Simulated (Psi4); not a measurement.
CHP: property calculation

System: CHP (methylidynephosphane).
Method: CASSCF/cc-pVTZ, RHF (Psi4 1.11).

The geometry comes from this level: GFN2-xTB.

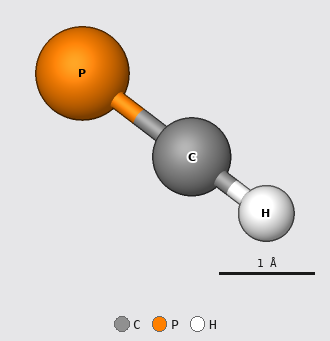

**Figure 1.** The input geometry (ball-and-stick view, seen at an oblique angle). Bond lengths as drawn: C–H 1.06 Å and C–P 1.55 Å.

Input (calc.py)
```python
import psi4

psi4.set_memory('1600 MB')
psi4.set_num_threads(1)
psi4.core.set_output_file('output.dat', False)

mol = psi4.geometry("""
C     -0.137100     0.059840    -0.066440
P      1.149220    -0.512680     0.574210
H     -1.012120     0.452840    -0.507770
symmetry c1
""")

options = {'basis': 'cc-pVTZ', 'puream': True, 'scf_type': 'df', 'restricted_docc': [9], 'active': [4], 'mcscf_type': 'df', 'mcscf_maxiter': 80, 'mcscf_r_convergence': 0.0001, 'mcscf_e_convergence': 1e-06, 'nat_orbs': True}
psi4.set_options(options)

energy_value, wavefunction = psi4.energy('casscf', molecule=mol, return_wfn=True)
psi4.oeprop(wavefunction, 'DIPOLE', 'QUADRUPOLE', 'MULLIKEN_CHARGES', 'LOWDIN_CHARGES', title='CASSCF')
print(f'casscf energy: {energy_value:.10f} Eh')
for k, v in sorted(psi4.core.scalar_variables().items()):
    print(f'{k:45s} {v:18.10f}')
```

Launch command:
```bash
python calc.py
```

Output
```
=> Loading Basis Set <=

    Name: CC-PVTZ
    Role: ORBITAL
    Keyword: BASIS

         ---------------------------------------------------------
                                   SCF
                              RHF Reference
                        1 Threads,   1525 MiB Core
         ---------------------------------------------------------

  ==> Geometry <==

    Molecular point group: c1
    Full point group: Cs

    Geometry (in Angstrom), charge = 0, multiplicity = 1:

       Center              X                  Y                   Z               Mass
    ------------   -----------------  -----------------  -----------------  -----------------
         C            0.584046131577     0.890790490798    -0.000000000000    12.000000000000
         P           -0.264267812889    -0.402729577436     0.000000000000    30.973761998420
         H            1.167677646131     1.770708341805    -0.000000000000     1.007825032230

  Running in c1 symmetry.

  Rotational constants: A = 695311.22979  B =      0.66536  C =      0.66536 [cm^-1]
  Rotational constants: A = 20844906265.38886  B =  19946.86068  C =  19946.84160 [MHz]
  Nuclear repulsion =   36.845191637469398

  Charge       = 0
  Multiplicity = 1
  Electrons    = 22
  Nalpha       = 11
  Nbeta        = 11

  ==> Algorithm <==

  SCF Algorithm Type is DF.
  DIIS enabled.
  MOM disabled.
  Fractional occupation disabled.
  Guess Type is SAD.
  Energy threshold   = 1.00e-08
  Density threshold  = 1.00e-08
  Integral threshold = 1.00e-12

  ==> Primary Basis <==

  Basis Set: CC-PVTZ
    Blend: CC-PVTZ
    Number of shells: 28
    Number of basis functions: 78
    Number of Cartesian functions: 89
    Spherical Harmonics?: true
    Max angular momentum: 3

   => Loading Basis Set <=

    Name: (CC-PVTZ AUX)
    Role: JKFIT
    Keyword: DF_BASIS_SCF

  ==> Integral Setup <==

  DFHelper Memory: AOs need 0.012 GiB; user supplied 1.118 GiB.
  SCF_SUBTYPE=INCORE selected. In-core MEM_DF algorithm will be used.
  Using in-core AOs.

  ==> MemDFJK: Density-Fitted J/K Matrices <==

    J tasked:                   Yes
    K tasked:                   Yes
    wK tasked:                   No
    Memory [MiB]:              1144
    Algorithm:                 Core
    Schwarz Cutoff:           1E-12
    Mask sparsity (%):       0.0000
    Fitting Condition:        1E-10

   => Auxiliary Basis Set <=

  Basis Set: (CC-PVTZ AUX)
    Blend: CC-PVTZ-JKFIT
    Number of shells: 72
    Number of basis functions: 230
    Number of Cartesian functions: 276
    Spherical Harmonics?: true
    Max angular momentum: 4

  Minimum eigenvalue in the overlap matrix is 9.3571948179E-04.
  Reciprocal condition number of the overlap matrix is 1.9475660649E-04.
    Using symmetric orthogonalization.

  ==> Pre-Iterations <==

  SCF Guess: Superposition of Atomic Densities via on-the-fly atomic UHF (no occupation information).

   -------------------------
    Irrep   Nso     Nmo
   -------------------------
     A         78      78
   -------------------------
    Total      78      78
   -------------------------

  ==> Iterations <==

                           Total Energy        Delta E     RMS |[F,P]|

   @DF-RHF iter SAD:  -378.40384726022148   -3.78404e+02   0.00000e+00
   @DF-RHF iter   1:  -379.10119503614197   -6.97348e-01   3.76165e-03 DIIS/ADIIS
   @DF-RHF iter   2:  -379.11890537100930   -1.77103e-02   2.99159e-03 DIIS/ADIIS
   @DF-RHF iter   3:  -379.14892784934233   -3.00225e-02   4.18953e-04 DIIS/ADIIS
   @DF-RHF iter   4:  -379.14984087967611   -9.13030e-04   1.54435e-04 DIIS/ADIIS
   @DF-RHF iter   5:  -379.14995197476935   -1.11095e-04   3.83483e-05 DIIS
   @DF-RHF iter   6:  -379.14996016110831   -8.18634e-06   8.08470e-06 DIIS
   @DF-RHF iter   7:  -379.14996075940195   -5.98294e-07   1.67955e-06 DIIS
   @DF-RHF iter   8:  -379.14996079282400   -3.34221e-08   2.28867e-07 DIIS
   @DF-RHF iter   9:  -379.14996079317922   -3.55215e-10   3.17214e-08 DIIS
   @DF-RHF iter  10:  -379.14996079318610   -6.87805e-12   5.38159e-09 DIIS
  Energy and wave function converged.

  ==> Post-Iterations <==

    Orbital Energies [Eh]
    ---------------------

    Doubly Occupied:

       1A    -79.950614     2A    -11.278505     3A     -7.496124
       4A     -5.388172     5A     -5.387601     6A     -5.387601
       7A     -0.964465     8A     -0.733593     9A     -0.494099
      10A     -0.380858    11A     -0.380858

    Virtual:

      12A      0.077920    13A      0.077922    14A      0.165114
      15A      0.205567    16A      0.342034    17A      0.400588
      18A      0.400589    19A      0.426165    20A      0.453884
      21A      0.453884    22A      0.504416    23A      0.504420
      24A      0.577374    25A      0.588212    26A      0.588212
      27A      0.600213    28A      0.817139    29A      0.918651
      30A      0.918651    31A      1.006220    32A      1.006226
      33A      1.063904    34A      1.313881    35A      1.313886
      36A      1.434721    37A      1.527788    38A      1.527788
      39A      1.589769    40A      1.589769    41A      1.648440
      42A      1.703555    43A      1.703555    44A      1.726691
      45A      1.726693    46A      1.845283    47A      2.001917
      48A      2.001924    49A      2.077764    50A      2.273949
      51A      2.273954    52A      2.408657    53A      2.627217
      54A      2.627234    55A      2.752974    56A      3.000197
      57A      3.000197    58A      3.043273    59A      3.043273
      60A      3.096073    61A      3.312986    62A      3.313018
      63A      3.328049    64A      3.328050    65A      3.579078
      66A      3.616107    67A      3.616188    68A      3.993762
      69A      3.993762    70A      4.175284    71A      4.345317
      72A      4.345327    73A      4.575790    74A      5.431510
      75A      5.431517    76A      5.528554    77A      6.524286
      78A     10.396226

    Final Occupation by Irrep:
              A
    DOCC [    11 ]
    NA   [    11 ]
    NB   [    11 ]

  @DF-RHF Final Energy:  -379.14996079318610

   => Energetics <=

    Nuclear Repulsion Energy =             36.8451916374693980
    One-Electron Energy =                -596.3053256350400488
    Two-Electron Energy =                 180.3101732043845686
    Total Energy =                       -379.1499607931860965

Computation Completed

Properties will be evaluated at   0.000000,   0.000000,   0.000000 [a0]

Properties computed using the SCF density matrix

 Multipole Moments:

 ------------------------------------------------------------------------------------
     Multipole            Electronic (a.u.)      Nuclear  (a.u.)        Total (a.u.)
 ------------------------------------------------------------------------------------

 L = 1.  Multiply by 2.5417464519 to convert [e a0] to [Debye]
 Dipole X            :         -1.2466171            1.3378075            0.0911904
 Dipole Y            :         -1.8967902            2.0305251            0.1337349
 Dipole Z            :          0.0000000           -0.0000000            0.0000000
 Magnitude           :                                                    0.1618664

 ------------------------------------------------------------------------------------

	total time  =          1 seconds =       0.02 minutes
  Constructing Basis Sets for MCSCF...

   => Loading Basis Set <=

    Name: (CC-PVTZ AUX)
    Role: JKFIT
    Keyword: DF_BASIS_SCF

         ---------------------------------------------------------
                Multi-Configurational Self-Consistent Field
                            (a 'D E T C I' module)

         ---------------------------------------------------------

   ==> Parameters <==

    EX LEVEL       =        4      H0 BLOCKSIZE  =     1000
    VAL EX LEVEL   =        0      H0 GUESS SIZE =     1000
    H0COUPLINGSIZE =        0      H0 COUPLING   =       NO
    MAXITER        =       12      NUM PRINT     =       20
    NUM ROOTS      =        1      ICORE         =        1
    PRINT LVL      =        1      FCI           =      YES
    R CONV         = 1.00e-07      MIXED         =      YES
    E CONV         = 1.00e-06      MIXED4        =      YES
    R4S            =       NO      REPL OTF      =       NO
    DIAG METHOD    =      SEM      FOLLOW ROOT   =        0
    PRECONDITIONER = DAVIDSON      UPDATE        = DAVIDSON
    S              =   0.0000      Ms0           =      YES
    GUESS VECTOR   =  H0BLOCK      OPENTYPE      =     NONE
    COLLAPSE SIZE  =        1      HD AVG        = EVANGELISTI
    MAX NUM VECS   =       13      REF SYM       =     AUTO
    IOPEN        =       NO

    EX ALLOW       =  1  1  1  1
    STATE AVERAGE  =  0(1.00)

   ==> CI Orbital and Space information <==

   ------------------------------------
               Space    Total     A
   ------------------------------------
                 Nso       78    78
                 Nmo       78    78
               Ndocc       11    11
               Nsocc        0     0
   ------------------------------------
               MCSCF Spaces
   ------------------------------------
         Frozen DOCC        0     0
     Restricted DOCC        9     9
              Active        4     4
     Restricted UOCC       65    65
         Frozen UOCC        0     0
   ------------------------------------

   ==> Setting up CI strings <==

    There are 6 alpha and 6 beta strings
    The CI space requires 36 (3.60E+01) determinants and 1 blocks

   ==> Setting up DF-MCSCF integrals <==

  DFHelper Memory: AOs need 0.012 GiB; user supplied 1.192 GiB.
  SCF_SUBTYPE=INCORE selected. In-core MEM_DF algorithm will be used.
  Using in-core AOs.

  ==> MemDFJK: Density-Fitted J/K Matrices <==

    J tasked:                   Yes
    K tasked:                   Yes
    wK tasked:                   No
    Memory [MiB]:              1220
    Algorithm:                 Core
    Schwarz Cutoff:           1E-12
    Mask sparsity (%):       0.0000
    Fitting Condition:        1E-10

   => Auxiliary Basis Set <=

  Basis Set: (CC-PVTZ AUX)
    Blend: CC-PVTZ-JKFIT
    Number of shells: 72
    Number of basis functions: 230
    Number of Cartesian functions: 276
    Spherical Harmonics?: true
    Max angular momentum: 4

  DFHelper Memory: AOs need 0.012 GiB; user supplied 1.192 GiB.
  SCF_SUBTYPE=INCORE selected. In-core MEM_DF algorithm will be used.
  Using in-core AOs.

   ==> Starting DF-MCSCF iterations <==

           Iter         Total Energy       Delta E   Orb RMS    CI RMS  NCI NORB
   @DF-MCSCF  1:   -379.191772105883   -4.1811e-02  3.84e-03  2.01e-13    1    1  Initial CI
   @DF-MCSCF  2:   -379.215506182575   -2.3734e-02  2.46e-03  1.70e-10    6    1  TS
   @DF-MCSCF  3:   -379.217531827496   -2.0256e-03  1.00e-03  4.06e-08    5    1  TS
   @DF-MCSCF  4:   -379.217850833248   -3.1901e-04  4.25e-04  1.75e-07    5    1  TS, DIIS
   @DF-MCSCF  5:   -379.217912791913   -6.1959e-05  1.95e-04  8.30e-08    5    1  TS, DIIS
   @DF-MCSCF  6:   -379.217929959992   -1.7168e-05  4.18e-05  4.35e-08    5    1  TS, DIIS
   @DF-MCSCF  7:   -379.217930655562   -6.9557e-07  1.42e-05  8.92e-09    5    1  TS, DIIS

          @DF-MCSCF has converged!

   @DF-MCSCF Final Energy: -379.217930655561759

   Computing CI Natural Orbitals

   ==> Starting CI iterations <==

    H0 Block Eigenvalue = -379.21793066

    Simultaneous Expansion Method (Block Davidson Method)
    Using 1 initial trial vectors

     Iter   Root       Total Energy       Delta E      C RMS

   @CI  0:     0   -379.217930655562   -3.8531E+00   1.8477E-13
    Warning: Norm of correction (root 0) is < 1.0E-13
   @CI  1:     0   -379.217930655562   -4.4409E-16   1.5702E-13 c

   ==> Energetics <==

    SCF energy =         -379.149960793186096
    Total MCSCF energy = -379.217930655561759

   ==> MCSCF root 0 information <==

    MCSCF Root 0 energy =  -379.217930655562100

   Active Space Natural occupation numbers:

         A   1.913729         A   1.913727         A   0.086273
         A   0.086271

   The 20 most important determinants:

    *   1    0.957582  (    0,    0)  10AX 11AX
    *   2   -0.158964  (    1,    1)  10AX 12AX
    *   3   -0.158961  (    4,    4)  11AX 13AX
    *   4    0.096606  (    1,    4)  10AA 11AB 12AA 13AB
    *   5    0.096606  (    4,    1)  10AB 11AA 12AB 13AA
    *   6    0.056697  (    5,    5)  12AX 13AX
    *   7    0.056285  (    0,    5)  10AA 11AA 12AB 13AB
    *   8    0.056285  (    5,    0)  10AB 11AB 12AA 13AA
    *   9    0.040321  (    2,    3)  10AB 11AA 12AA 13AB
    *  10    0.040321  (    3,    2)  10AA 11AB 12AB 13AA
    *  11   -0.022037  (    3,    3)  10AX 13AX
    *  12   -0.022036  (    2,    2)  11AX 12AX
    *  13   -0.003573  (    4,    5)  11AA 12AB 13AX
    *  14   -0.003573  (    5,    4)  11AB 12AA 13AX
    *  15    0.003573  (    1,    5)  10AA 12AX 13AB
    *  16    0.003573  (    5,    1)  10AB 12AX 13AA
    *  17    0.001412  (    0,    4)  10AA 11AX 13AB
    *  18    0.001412  (    4,    0)  10AB 11AX 13AA
    *  19   -0.001412  (    0,    1)  10AX 11AA 12AB
    *  20   -0.001412  (    1,    0)  10AX 11AB 12AA

Properties will be evaluated at   0.000000,   0.000000,   0.000000 [a0]

Properties computed using the CASSCF density matrix

 Multipole Moments:

 ------------------------------------------------------------------------------------
     Multipole            Electronic (a.u.)      Nuclear  (a.u.)        Total (a.u.)
 ------------------------------------------------------------------------------------

 L = 1.  Multiply by 2.5417464519 to convert [e a0] to [Debye]
 Dipole X            :         -1.1931098            1.3378075            0.1446977
 Dipole Y            :         -1.8147061            2.0305251            0.2158190
 Dipole Z            :          0.0000000           -0.0000000            0.0000000
 Magnitude           :                                                    0.2598370

 ------------------------------------------------------------------------------------

Properties will be evaluated at   0.000000,   0.000000,   0.000000 [a0]

Properties computed using the CASSCF density matrix

 Multipole Moments:

 ------------------------------------------------------------------------------------
     Multipole            Electronic (a.u.)      Nuclear  (a.u.)        Total (a.u.)
 ------------------------------------------------------------------------------------

 L = 1.  Multiply by 2.5417464519 to convert [e a0] to [Debye]
 Dipole X            :         -1.1931098            1.3378075            0.1446977
 Dipole Y            :         -1.8147061            2.0305251            0.2158190
 Dipole Z            :          0.0000000           -0.0000000            0.0000000
 Magnitude           :                                                    0.2598370

 L = 2.  Multiply by 1.3450342976 to convert [e a0^2] to [Debye ang]
 Quadrupole XX       :        -29.7197127           15.9187091          -13.8010036
 Quadrupole XY       :        -22.8115009           24.2318888            1.4203879
 Quadrupole XZ       :          0.0000000           -0.0000000           -0.0000000
 Quadrupole YY       :        -49.4692073           36.8866746          -12.5825326
 Quadrupole YZ       :          0.0000000           -0.0000000            0.0000000
 Quadrupole ZZ       :        -14.7373210            0.0000000          -14.7373210
 Traceless XX        :          1.5890343           -1.6830855           -0.0940512
 Traceless YY        :        -18.1604603           19.2848801            1.1244198
 Traceless ZZ        :         16.5714259          -17.6017946           -1.0303686

 ------------------------------------------------------------------------------------
  Mulliken Charges: (a.u.)
   Center  Symbol    Alpha    Beta     Spin     Total
       1     C     3.15839  3.15839  0.00000 -0.31679
       2     P     7.45236  7.45236  0.00000  0.09529
       3     H     0.38925  0.38925  0.00000  0.22150

   Total alpha = 11.00000, Total beta = 11.00000, Total charge =  0.00000

  Lowdin Charges: (a.u.)
   Center  Symbol    Alpha    Beta     Spin     Total
       1     C     3.08686  3.08686  0.00000 -0.17372
       2     P     7.36220  7.36220  0.00000  0.27560
       3     H     0.55094  0.55094  0.00000 -0.10188

  Total alpha = 11.00000, Total beta = 11.00000, Total charge = -0.00000
```

Standard output
```
casscf energy: -379.2179306556 Eh
CI CORRELATION ENERGY                              -0.0679698624
CI ROOT 0 CORRELATION ENERGY                       -0.0679698624
CI ROOT 0 TOTAL ENERGY                           -379.2179306556
CI TOTAL ENERGY                                  -379.2179306556
CURRENT CORRELATION ENERGY                         -0.0679698624
CURRENT ENERGY                                   -379.2179306556
CURRENT REFERENCE ENERGY                         -379.1499607932
DD SOLVATION ENERGY                                 0.0000000000
DETCI AVG DVEC NORM                                 0.0000000000
FCI CORRELATION ENERGY                             -0.0679698624
FCI TOTAL ENERGY                                 -379.2179306556
HF KINETIC ENERGY                                 379.0280202730
HF POTENTIAL ENERGY                              -758.1779810662
HF TOTAL ENERGY                                  -379.1499607932
HF VIRIAL RATIO                                     2.0003217190
MCSCF TOTAL ENERGY                               -379.2179306556
NUCLEAR REPULSION ENERGY                           36.8451916375
ONE-ELECTRON ENERGY                              -596.3053256350
PCM POLARIZATION ENERGY                             0.0000000000
PE ENERGY                                           0.0000000000
SCF ITERATION ENERGY                             -379.1499607932
SCF ITERATIONS                                     10.0000000000
SCF TOTAL ENERGY                                 -379.1499607932
TWO-ELECTRON ENERGY                               180.3101732044
```

Summary

- outcome: converged
- total energy: −379.217931 hartree
- SCF energy: −379.149961 hartree
- CASSCF energy: −379.217931 hartree
- correlation energy: −0.067970 hartree
- basis functions: 78
- hardware: 1 thread of Intel Xeon (Sapphire Rapids), 64 GiB of memory available, shared host
- wall time: 3.6 s
- peak memory: 0.32 GiB

Remarks

The record of the run, not the program, notes: active space taken by orbital order; may be a local solution.
